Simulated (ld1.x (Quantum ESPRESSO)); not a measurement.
Pseudopotential generation, with input and output: Sn

System: tin (Sn, Z = 50), core [Kr] 4d10, reference valence 5s2 5p0 (an ion of charge +2), valence charge 4.
Method: ultrasoft potential, BLYP, fully relativistic, made with ld1.x (Quantum ESPRESSO) 7.5.

## The input
```
 &input
   title='Sn', zed=50., rel=2, dft='BLYP', iswitch=3,
   config='[Kr] 4d10 5s2 5p0 5d-2', rel_dist='average',
   nld=5, rlderiv=2.30, eminld=-4.0, emaxld=5.0, deld=0.02
 /
 &inputp
   pseudotype=3, tm=.true., lloc=-1, rcloc=2.05,
   nlcc=.true., rcore=0.95,
   which_augfun='PSQ', rmatch_augfun=1.30,
   file_pseudopw='Sn.UPF', file_wfcaegen='ae.wfc', file_wfcncgen='nc.wfc', file_beta='beta', file_chi='chi', file_wfcusgen='us.wfc'
 /
5
5S  1  0   2.00   0.00  1.60  2.10  0.0
5S  1  0   0.00   0.30  1.60  2.10  0.0
5P  2  1   0.00   0.00  1.65  1.80  0.0
5P  2  1   0.00  -0.20  1.65  1.80  0.0
5D  3  2  -2.00   0.35  1.30  1.80  0.0
 &test
   configts(1)='5s2 5p0'
 /
```

Run as:
```bash
ld1.x < Sn.in > Sn.out
```

## The program's output
```
     Program LD1 v.7.5

     !!!!!!!!!!!!!!!!!!! WARNING !!!!!!!!!!!!!!!!!!!!!!!
     Message from routine ld1_readin:
     US requires at least two energies per channel 5D
     !!!!!!!!!!!!!!!!!!!!!!!!!!!!!!!!!!!!!!!!!!!!!!!!!!!

     !!!!!!!!!!!!!!!!!!! WARNING !!!!!!!!!!!!!!!!!!!!!!!
     Message from routine ld1_readin:
     US requires at least two energies per channel 5D
     !!!!!!!!!!!!!!!!!!!!!!!!!!!!!!!!!!!!!!!!!!!!!!!!!!!
     --------------------------- All-electron run ----------------------------

     Sn
     dirac relativistic calculation

     atomic number is 50.00
     dft =BLYP   lsd =0 sic =0 latt =0  beta=0.20 tr2=1.0E-14
     Exchange-correlation= BLYP
                           (   1   3   1   3   0   0   0)
     mesh =1243 r(mesh) = 100.78374 a.u. xmin = -7.00 dx = 0.01250
     1 Ry =  13.60569312 eV, c = 137.03599908

     n l j   nl                  e(Ry)          e(Ha)          e(eV)
     Spin orbit split results
     1 0 0.5 1S 1( 2.00)     -2132.7307     -1066.3654    -29017.2799
     2 0 0.5 2S 1( 2.00)      -322.9577      -161.4789     -4394.0636
     2 1 0.5 2P 1( 2.00)      -301.7779      -150.8890     -4105.8981
     2 1 1.5 2P 1( 4.00)      -284.8175      -142.4088     -3875.1397
     3 0 0.5 3S 1( 2.00)       -63.3365       -31.6682      -861.7363
     3 1 0.5 3P 1( 2.00)       -54.7332       -27.3666      -744.6824
     3 1 1.5 3P 1( 4.00)       -51.6369       -25.8184      -702.5557
     4 0 0.5 4S 1( 2.00)       -11.1021        -5.5511      -151.0519
     4 1 0.5 4P 1( 2.00)        -8.2408        -4.1204      -112.1215
     4 1 1.5 4P 1( 4.00)        -7.6818        -3.8409      -104.5168
     3 2 1.5 3D 1( 4.00)       -36.4242       -18.2121      -495.5770
     3 2 2.5 3D 1( 6.00)       -35.7850       -17.8925      -486.8798
     4 2 1.5 4D 1( 4.00)        -3.2062        -1.6031       -43.6226
     4 2 2.5 4D 1( 6.00)        -3.1289        -1.5645       -42.5710
     5 0 0.5 5S 1( 2.00)        -1.9217        -0.9608       -26.1457
     5 1 0.5 5P 1( 0.00)        -1.3502        -0.6751       -18.3708
     5 1 1.5 5P 1( 0.00)        -1.2986        -0.6493       -17.6690
     Averaged results
     1 0     1S 1( 2.00)     -2132.7307     -1066.3654    -29017.2799
     2 0     2S 1( 2.00)      -322.9577      -161.4789     -4394.0636
     2 1     2P 1( 6.00)      -290.4710      -145.2355     -3952.0592
     3 0     3S 1( 2.00)       -63.3365       -31.6682      -861.7363
     3 1     3P 1( 6.00)       -52.6690       -26.3345      -716.5979
     4 0     4S 1( 2.00)       -11.1021        -5.5511      -151.0519
     4 1     4P 1( 6.00)        -7.8682        -3.9341      -107.0517
     3 2     3D 1(10.00)       -36.0407       -18.0204      -490.3587
     4 2     4D 1(10.00)        -3.1598        -1.5799       -42.9917
     5 0     5S 1( 2.00)        -1.9217        -0.9608       -26.1457
     5 1     5P 1( 0.00)        -1.3158        -0.6579       -17.9029

     final scf error:  8.4E-15 reached in  22 iterations

     Etot =  -12357.741995 Ry,   -6178.870997 Ha, -168135.645274 eV

     Ekin =   13013.476745 Ry,    6506.738372 Ha,  177057.371049 eV
     Encl =  -29935.669349 Ry,  -14967.834675 Ha, -407295.530598 eV
     Eh   =    4895.285015 Ry,    2447.642507 Ha,   66603.745664 eV
     Exc  =    -330.834405 Ry,    -165.417202 Ha,   -4501.231389 eV

     normalization and overlap integrals

     s(1S/1S) =  1.000000  <r> =   0.0291  <r2> =    0.0011  r(max) =   0.0188
     s(2S/2S) =  1.000000  <r> =   0.1251  <r2> =    0.0185  r(max) =   0.1068
     s(2P/2P) =  1.000000  <r> =   0.1058  <r2> =    0.0138  r(max) =   0.0821
     s(2P/2P) =  1.000000  <r> =   0.1112  <r2> =    0.0151  r(max) =   0.0863
     s(3S/3S) =  1.000000  <r> =   0.3392  <r2> =    0.1317  r(max) =   0.3090
     s(3P/3P) =  1.000000  <r> =   0.3299  <r2> =    0.1266  r(max) =   0.2939
     s(3P/3P) =  1.000000  <r> =   0.3412  <r2> =    0.1351  r(max) =   0.3051
     s(4S/4S) =  1.000000  <r> =   0.8182  <r2> =    0.7579  r(max) =   0.7412
     s(4P/4P) =  1.000000  <r> =   0.8651  <r2> =    0.8557  r(max) =   0.7695
     s(4P/4P) =  1.000000  <r> =   0.8950  <r2> =    0.9158  r(max) =   0.7989
     s(3D/3D) =  1.000000  <r> =   0.3125  <r2> =    0.1161  r(max) =   0.2498
     s(3D/3D) =  1.000000  <r> =   0.3161  <r2> =    0.1186  r(max) =   0.2530
     s(4D/4D) =  1.000000  <r> =   1.0844  <r2> =    1.3943  r(max) =   0.8829
     s(4D/4D) =  1.000000  <r> =   1.0985  <r2> =    1.4314  r(max) =   0.8940
     s(5S/5S) =  1.000000  <r> =   2.2208  <r2> =    5.5576  r(max) =   1.9406
     s(5P/5P) =  1.000000  <r> =   2.6253  <r2> =    7.8031  r(max) =   2.2546
     s(5P/5P) =  1.000000  <r> =   2.7109  <r2> =    8.3112  r(max) =   2.3408

     ------------------------ End of All-electron run ------------------------

     --------------------- Generating US pseudopotential ---------------------

      Generating local potential from pseudized AE potential:
      Matching radius rcloc =   2.0500

      Local pseudo, rcloc= 2.040 Estimated cut-off energy=     5.60 Ry

      Computing core charge for nlcc:

       r > 0.95 : true rho core
       r < 0.95 : rho core = a sin(br)/r    a=  30.39  b=   2.48

      Integrated core pseudo-charge :  20.40

     Fully relativistic calculation: |psi|^2

     Wfc 5S LC norm =  0.99991441 SC norm =  0.00008162 missing  0.00000396

     Wfc 5P LC norm =  0.99993929 SC norm =  0.00006025 missing  0.00000047

     Wfc 5P LC norm =  0.99994273 SC norm =  0.00004995 missing  0.00000732
      Wfc-us  5S rcutus= 2.092  Estimated cut-off energy=    10.48 Ry
      Wfc-us  5S rcutus= 2.092  Estimated cut-off energy=    14.89 Ry
      Wfc-us  5P rcutus= 1.800  Estimated cut-off energy=    21.61 Ry
      Wfc-us  5P rcutus= 1.800  Estimated cut-off energy=    21.33 Ry
      Wfc-us  5P rcutus= 1.800  Estimated cut-off energy=    22.90 Ry
      Wfc-us  5P rcutus= 1.800  Estimated cut-off energy=    22.50 Ry
      Wfc-us  5D rcutus= 1.800  Estimated cut-off energy=    30.32 Ry
      Wfc-us  5D rcutus= 1.800  Estimated cut-off energy=    66.97 Ry

     Q pseudized with Bessel functions
     Expected ecutrho=     284.0208 due to l1=  2   l2=  2

 %%%%%%%%%%%%%%%%%%%%%%%%%%%%%%%%%%%%%%%%%%%%%%%%%%%%%%%%%%%%%%%%%%%%%%%%%%%%%%
     Error in routine chargeps (1):
     negative rho
 %%%%%%%%%%%%%%%%%%%%%%%%%%%%%%%%%%%%%%%%%%%%%%%%%%%%%%%%%%%%%%%%%%%%%%%%%%%%%%

     stopping ...
```

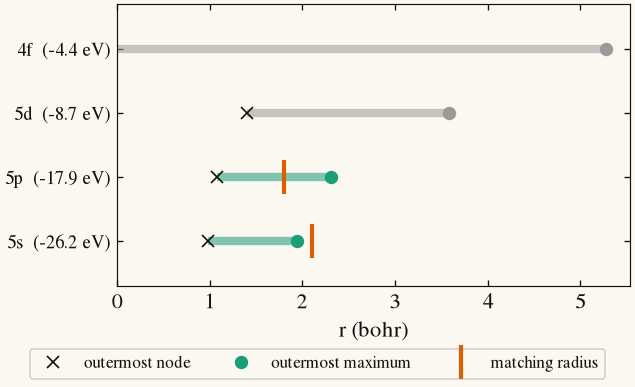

Figure 1. Outer shells of the all-electron reference atom: each bar runs from the outermost node (or the nucleus) to the outermost maximum of u(r); the tick is the radius chosen for the pseudo-wave. Shells without a tick have no pseudo-wave of their own. Levels, nodes and maxima are from ld1.x, scalar-relativistic.

- Radii against the shells: 5s: 2.10 bohr, outside the maximum; 5p: 1.80 bohr, between node and maximum.

## Outcome

- outcome: ended with an error
- hardware: 1 CPU thread, shared host

## Diagnosis

The generator stopped with the message “chargeps: negative rho”. In words: the spherical valence density built from the smooth waves and the augmentation charge turned negative at some radius.

The calculation behind this lasted 0.12 s of wall time on one thread (processor not recorded).
